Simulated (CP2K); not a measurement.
# GFN2-xTB run of WOF4 (SMILES O=[W](F)(F)(F)F)

Aim: the vertical ionisation energy of WOF4 at GFN2-xTB, from 2 runs. 

The results are computed with CP2K 2026.2.

5 further runs of the same task are left out: 5 set aside as unsound or not needed.

### Step 1. Starting point

WOF4: 6 atoms, total charge 0, spin state singlet. As SMILES, `O=[W](F)(F)(F)F`. Geometry: relaxed at PBE0-D4/def2-TZVP.

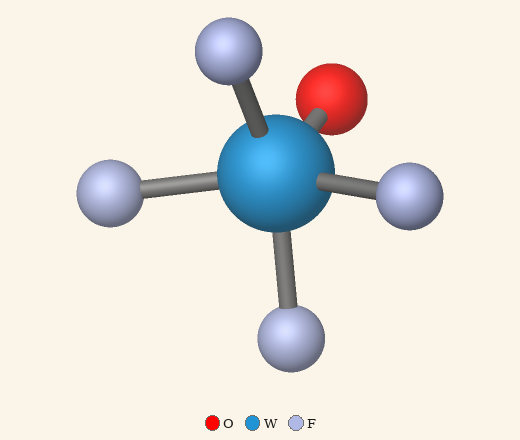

The structure, seen from a chosen angle (oxygen red, tungsten blue, fluorine light blue).

### Step 2. A single-point energy at GFN2-xTB

Input file molecule.inp:

```
&GLOBAL
 PROJECT molecule
 RUN_TYPE ENERGY
 PRINT_LEVEL MEDIUM
&END GLOBAL

&FORCE_EVAL
 METHOD QS
 &DFT
  &QS
   METHOD XTB
   EPS_DEFAULT 1.0E-10
   &XTB
    GFN_TYPE TBLITE
    &TBLITE
     METHOD GFN2
    &END TBLITE
    CHECK_ATOMIC_CHARGES F
   &END XTB
  &END QS
  ! no periodic images
  &POISSON
   PERIODIC NONE
   POISSON_SOLVER ANALYTIC
  &END POISSON
  ! self-consistent field
  &SCF
   SCF_GUESS ATOMIC
   EPS_SCF 1.0E-07
   MAX_SCF 150
   ADDED_MOS 4
   &DIAGONALIZATION
    ALGORITHM STANDARD
   &END DIAGONALIZATION
   &MIXING
    METHOD DIRECT_P_MIXING
    ALPHA 0.4
   &END MIXING
  &END SCF
  ! extra output
  &PRINT
   &MOMENTS
    PERIODIC F
    REFERENCE COM
    MAX_MOMENT 1
   &END MOMENTS
   &MO ON
    ENERGIES T
    OCCUPATION_NUMBERS T
    NDIGITS 6
    &EACH
     QS_SCF 0
    &END EACH
    ADD_LAST NUMERIC
   &END MO
   &HIRSHFELD OFF
   &END HIRSHFELD
  &END PRINT
 &END DFT
 ! structure
 &SUBSYS
  ! box in angstrom
  &CELL
   ABC 10.6 10.8 10.6
   PERIODIC NONE
  &END CELL
  &COORD
   O      4.006305     5.089805     4.708050
   W      5.594275     5.330555     5.167440
   F      5.511305     6.504055     6.592160
   F      6.169735     6.777155     4.172440
   F      6.593695     4.295985     4.007840
   F      5.934945     4.022845     6.427470
  &END COORD
 &END SUBSYS
&END FORCE_EVAL
```

Started as:

```console
OMP_NUM_THREADS=1 cp2k.psmp -i molecule.inp -o molecule.out
```

What it wrote:

```text
CP2K| version string:                                       CP2K version 2026.2
 CP2K| Input file name                                              molecule.inp

 GLOBAL| Basis set file name                                           BASIS_SET
 GLOBAL| Potential file name                                           POTENTIAL
 GLOBAL| Coordinate file name                                      __STD_INPUT__
 GLOBAL| Method name                                                        CP2K
 GLOBAL| Project name                                                   molecule
 GLOBAL| Run type                                                         ENERGY
 GLOBAL| FFT library                                                       FFTW3
 GLOBAL| Diagonalization library                                       ScaLAPACK
 GLOBAL| Global print level                                               MEDIUM
 GLOBAL| Total number of message passing processes                             1
 GLOBAL| Number of threads for this process                                    1
 GLOBAL| CPU model name                     Intel(R) Xeon(R) Processor @ 2.70GHz

 CELL| Volume [angstrom^3]:                                          1213.488000
 CELL| Vector a [angstrom]:      10.600     0.000     0.000   |a| =    10.600000
 CELL| Vector b [angstrom]:       0.000    10.800     0.000   |b| =    10.800000
 CELL| Vector c [angstrom]:       0.000     0.000    10.600   |c| =    10.600000
 CELL| Angle (b,c), alpha [degree]:                                    90.000000
 CELL| Angle (a,c), beta  [degree]:                                    90.000000
 CELL| Angle (a,b), gamma [degree]:                                    90.000000
 CELL| Numerically orthorhombic:                                             YES
 CELL| Periodicity                                                          NONE

 GENERATE|  Preliminary Number of Bonds generated:                             0
 GENERATE|  Achieved consistency in connectivity generation.

                  #####   #####        #     #   #     #       #
                 #     # #     #      #    ##### #     #   # #####  ####
                 #     # #           #       #   ###   #       #   #    #
                 #     #  #####     #        #   #  #  #   #   #   ######
                 #   # #       #   #         #   #   # #   #   #   #
                 #    #  #     #  #          #   #  #  # # #   #    #   #
                  #### #  #####  #           #   ###   ##  #   #     ###

                                   GFN2-xTB
                                 Version 0.0

 xTB| Parameter file                                             xTB1_parameters
 xTB| Basis expansion STO-NG                                                   6
 xTB| Basis expansion STO-NG for Hydrogen                                      4
 xTB| Repulsive pair potential accuracy                               0.1000E-09
 xTB| Repulsive enhancement factor                                      0.000000
 xTB| Halogen interaction potential                                            T
 xTB| Halogen interaction potential cutoff radius                         20.000
 xTB| Nonbonded interactions                                                   F
 xTB| vdW potential type:                                              DFTD3(BJ)
 xTB| D3 Dispersion: Parameter                                         dftd3.dat
 xTB| Huckel constants ks kp kd                        1.850     2.250     2.000
 xTB| Huckel constants ksp k2sh                                  2.080     2.850
 xTB| Mataga-Nishimoto exponent                                            2.000
 xTB| Repulsion potential exponent                                         1.500
 xTB| Coordination number scaling kcn(s) kcn(p) kc     0.006    -0.003    -0.005
 xTB| Electronegativity scaling                                           -0.007
 xTB| Halogen potential scaling kxr kx2                          1.300     0.440
 xTB| SCC mixer:                                                       AUTO
 xTB| tblite accuracy:                                                 1.000E+00
 xTB| tblite SCC mixer damping:                                            0.400
 xTB| tblite SCC mixer iterations:                                           250
 xTB| tblite SCC mixer memory:                                               250
 xTB| tblite SCC mixer solver:                                         GVD
 xTB| tblite SCC mixer omega0:                                         1.000E-02
 xTB| tblite SCC mixer min weight:                                     1.000E+00
 xTB| tblite SCC mixer max weight:                                     1.000E+05
 xTB| tblite SCC mixer weight factor:                                  1.000E-02

 ATOMIC KIND INFORMATION

  1. Atomic kind: O                                     Number of atoms:       1

     Orbital Basis Set                                                 O _STO-4G

       Number of orbital shell sets:                                           2
       Number of orbital shells:                                               2
       Number of primitive Cartesian functions:                                8
       Number of Cartesian basis functions:                                    4
       Number of spherical basis functions:                                    4
       Norm type:                                                              3

     AE Potential information for                                         Oxygen
       Gaussian exponent of the core charge distribution:               3.753049
       Electronic configuration (s p d ...):                       2   4   0   0

[... 102 lines left out ...]
  Step     Update method      Time    Convergence         Total energy    Change
[... 33 lines left out ...]
    33 TBLite/Diag 0.40E+00    0.0     0.00000011       -25.5046956072  4.21E-08
    34 TBLite/Diag 0.40E+00    0.0     0.00000003       -25.5046955968  1.04E-08

  *** SCF run converged in    34 steps ***

  Core Hamiltonian energy:                                    -25.60916538772874
  Repulsive potential energy:                                   0.04060792700500
  Electrostatic energy:                                         0.06721820612093
  Self-consistent dispersion energy:                           -0.00335715705252
  Non-self consistent dispersion energy:                        0.00000081483599
  Correction for halogen bonding:                               0.00000000000000
  Electronic entropic energy:                                  -0.00000000000000
  Fermi energy:                                                -0.48025589416805

  Total energy:                                               -25.50469559681933
  Total energy (extrapolated to T->0):                        -25.50469559681933

 MULLIKEN POPULATION ANALYSIS

  # Atom   Element   Kind        Atomic population                    Net charge
       1     O          1                 6.064282                     -0.064282
       2     W          2                 5.599367                      0.400633
       3     F          3                 7.084080                     -0.084080
       4     F          3                 7.084094                     -0.084094
       5     F          3                 7.084082                     -0.084082
       6     F          3                 7.084095                     -0.084095
 # Total charge                          40.000000                      0.000000

 TB_DIPOLE| Dipole type                                             non-periodic
 TB_DIPOLE| Ref. Point [Bohr]      10.63611213      10.08306051       9.78369504
 TB_DIPOLE| Moment [a.u.]          -0.09830714      -0.01489300      -0.02843347
 TB_DIPOLE| Moment [Debye]         -0.24987181      -0.03785422      -0.07227068
 TB_DIPOLE| Derivative [a.u.]       0.00000000       0.00000000       0.00000000

 MO| EIGENVALUES AND OCCUPATION NUMBERS
 MO|
 MO|  Index      Eigenvalue [a.u.]        Eigenvalue [eV]             Occupation
 MO|      1              -0.984933             -26.801388               2.000000
 MO|      2              -0.954723             -25.979335               2.000000
 MO|      3              -0.954719             -25.979216               2.000000
[... 25 lines of this table left out ...]
 MO|     29               0.459920              12.515050               0.000000
 MO| Sum:                                                              40.000000
 MO| E(Fermi):           -0.480256 a.u.        -13.068427 eV
 MO| Band gap:            0.119686 a.u.          3.256810 eV

 ENERGY| Total FORCE_EVAL ( QS ) energy [hartree]            -25.504695596819332

 MEMORY| Estimated peak process memory [MiB]                                 188

 -------------------------------------------------------------------------------
 ----                             MULTIGRID INFO                            ----
 -------------------------------------------------------------------------------
 total grid count     :           992              cutoff [a.u.]            1.00

 -------------------------------------------------------------------------------
 -                                                                             -
 -                                T I M I N G                                  -
 -                                                                             -
 -------------------------------------------------------------------------------
 SUBROUTINE                       CALLS  ASD         SELF TIME        TOTAL TIME
                                MAXIMUM       AVERAGE  MAXIMUM  AVERAGE  MAXIMUM
 CP2K                                 1  1.0    0.009    0.009    0.210    0.210
 qs_energies                          1  2.0    0.000    0.000    0.186    0.186
 scf_env_do_scf                       1  3.0    0.000    0.000    0.176    0.176
 scf_env_do_scf_inner_loop           34  4.0    0.017    0.017    0.176    0.176
 qs_scf_new_mos                      34  5.0    0.001    0.001    0.129    0.129
 calculate_dm_sparse                 35  6.0    0.001    0.001    0.062    0.062
 cp_dbcsr_plus_fm_fm_t               35  7.0    0.001    0.001    0.061    0.061
 dbcsr_multiply_generic              35  8.0    0.003    0.003    0.041    0.041
 copy_dbcsr_to_fm                    69  6.4    0.001    0.001    0.029    0.029
 dbcsr_complete_redistribute        139  8.2    0.009    0.009    0.027    0.027
 eigensolver                         35  6.0    0.001    0.001    0.026    0.026
 make_m2s                            70  9.0    0.001    0.001    0.024    0.024
 qs_diis_b_step                      33  6.0    0.002    0.002    0.022    0.022
 cp_fm_syevd                         35  7.0    0.001    0.001    0.021    0.021
 qs_ks_update_qs_env                 34  5.0    0.000    0.000    0.018    0.018
 -------------------------------------------------------------------------------

 -------------------------------------------------------------------------------
```

It took 2.1 s on 1 thread of Intel Xeon at 2.70GHz, shared host; peak memory 0.19 GiB.

[end of part 1 of 2]
